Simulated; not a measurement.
# CH5ClGeO: what the fields show

```yaml
atoms:
  - { symbol: Ge, position_ang: [0.0959, 0.0531, 0.0060] }
  - { symbol: Cl, position_ang: [0.6514, 0.1023, 2.1347] }
  - { symbol: H, position_ang: [1.5817, -0.1956, -0.2839] }
  - { symbol: C, position_ang: [-0.8371, 1.6406, -0.6100] }
  - { symbol: H, position_ang: [-1.9071, 1.4016, -0.6898] }
  - { symbol: H, position_ang: [-0.6929, 2.4571, 0.1111] }
  - { symbol: H, position_ang: [-0.4576, 1.9523, -1.5940] }
  - { symbol: O, position_ang: [-0.9868, -1.3141, -0.3357] }
  - { symbol: H, position_ang: [-0.6949, -2.1465, 0.0602] }
```

Not at a stationary point (largest force 1.0 eV/Å).

All numbers below come from RKS B3LYP/def2-SVP.

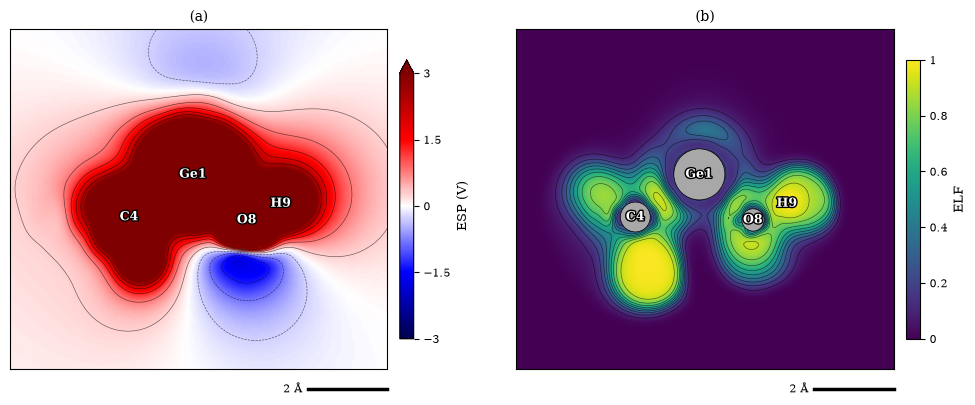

Figure 1. (a) electrostatic potential; (b) electron localisation function on the plane of atoms C4, Ge1 and O8. Grey discs cover the atomic cores in the ELF map.

> Describe what can be read from this map.

- The section cuts through Ge, C, O and H sites.
- Ge–O (1.78 Å): the ELF peaks at about 0.85 in the valence shell of O, 0.6 Å from its nucleus, and is about 0.35 at the midpoint.
- C–Ge (1.94 Å): the ELF peaks at about 0.90 between the atoms, as expected for localised, covalent bonding.
- O–H (0.97 Å): the ELF climbs to about 1 towards the hydrogen, as it does in any bond to H; a covalent bond by its length.
- The ELF also peaks beside O8, away from the bonds: lone-pair regions.
- In this plane, outside the dense part of the molecule, the potential is most negative (−1.7 V) near O8.

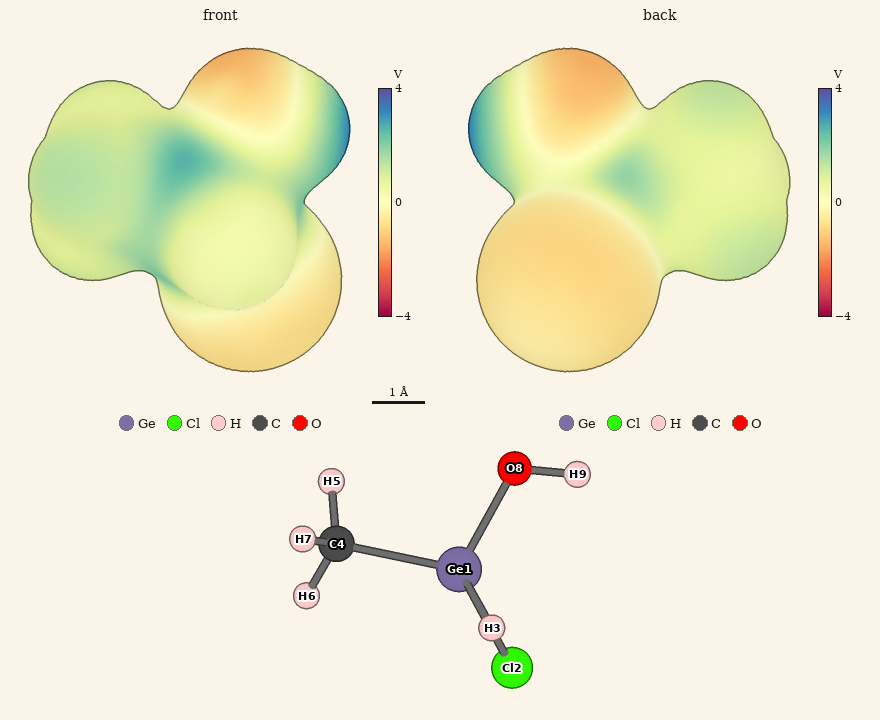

Figure 2. The electrostatic potential painted on the density surface at 0.004 e/bohr³, seen from the front and from behind; the colour scale runs from red (negative) to blue (positive). The bare structure is drawn below in the same view.

> Which sites attract a positive test charge, and which a negative one?

A positive charge is drawn to the negative regions and a negative charge to the positive ones. The most negative region (about −1.5 V) lies over O8, the most positive (about +3.1 V) over H9. O8 is a likely acceptor of a hydrogen bond.

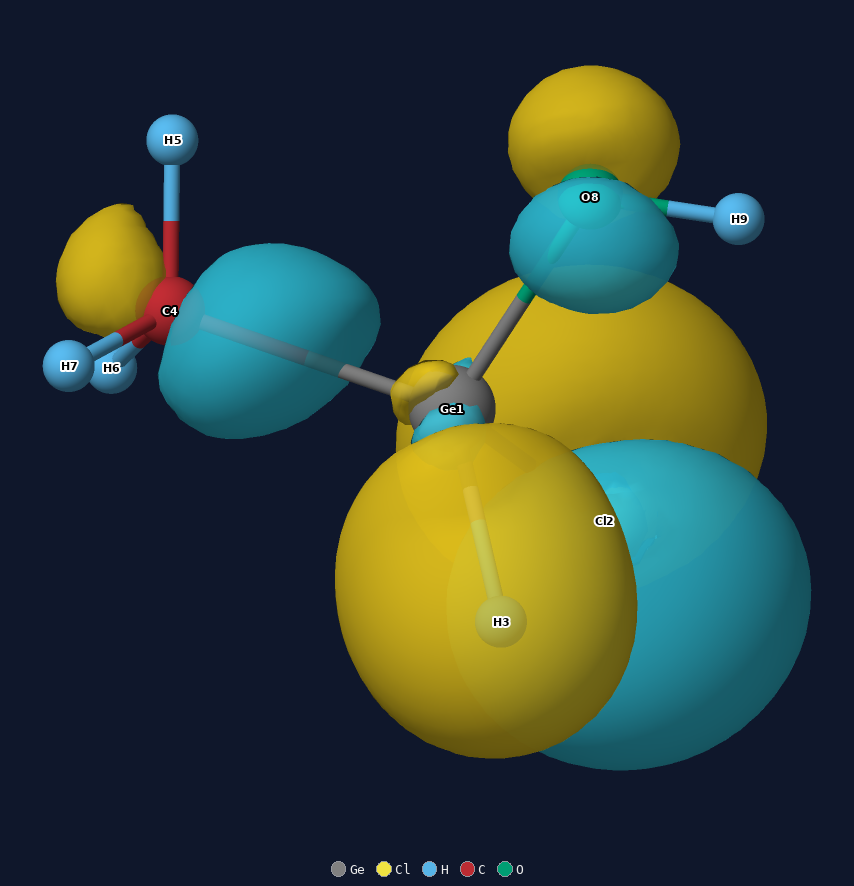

Figure 3. The HOMO at ±0.1 Å⁻³ᐟ² (yellow and cyan are the two phases), seen at a tilt.

> Where does this orbital lie, and at what energy?

Its weight (Hirshfeld) is mainly on Cl2 (about 70 %), H3 (about 10 %) and Ge1 (about 10 %); largely a lone pair of Cl2. Its energy is −7.68 eV.

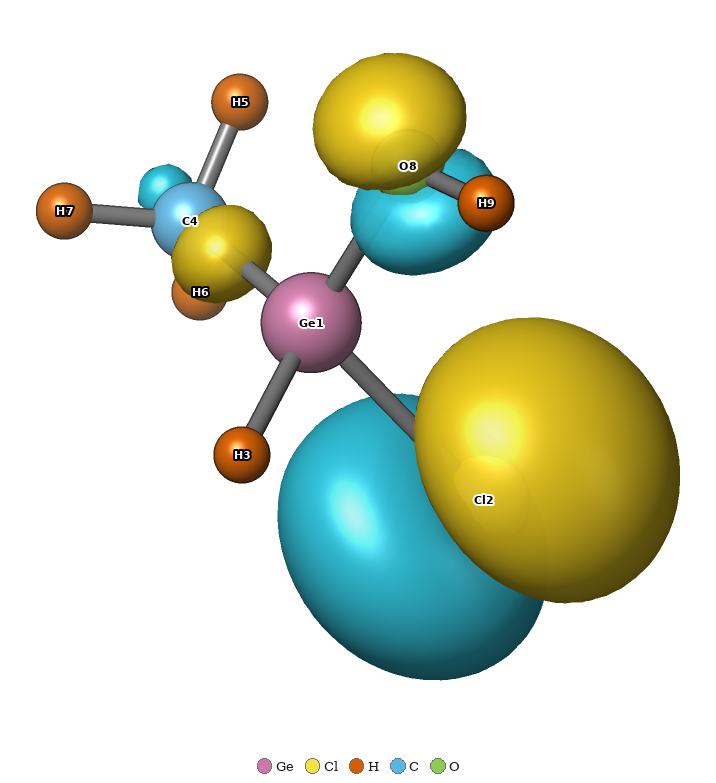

Figure 4. The HOMO−1 at ±0.1 Å⁻³ᐟ² (yellow and cyan are the two phases), seen at an oblique angle.

> Describe this orbital and give its energy.

It lies mainly on Cl2 (about 80 %) and O8 (about 10 %); largely a lone pair of Cl2. Its energy is −8.10 eV.

The B3LYP/def2-SVP relaxation behind this (9 atoms in its input) took 40 s (wall time) on 2 threads of Arm Neoverse V2, with a peak memory of 0.23 GiB. Command: `dft run input.yaml --threads 2 --pin off --max-ram 3072MiB --backend cpu --events-out ev --progress --plain --runs-dir out`. The host was shared, so the time is rough. The program was a development build.
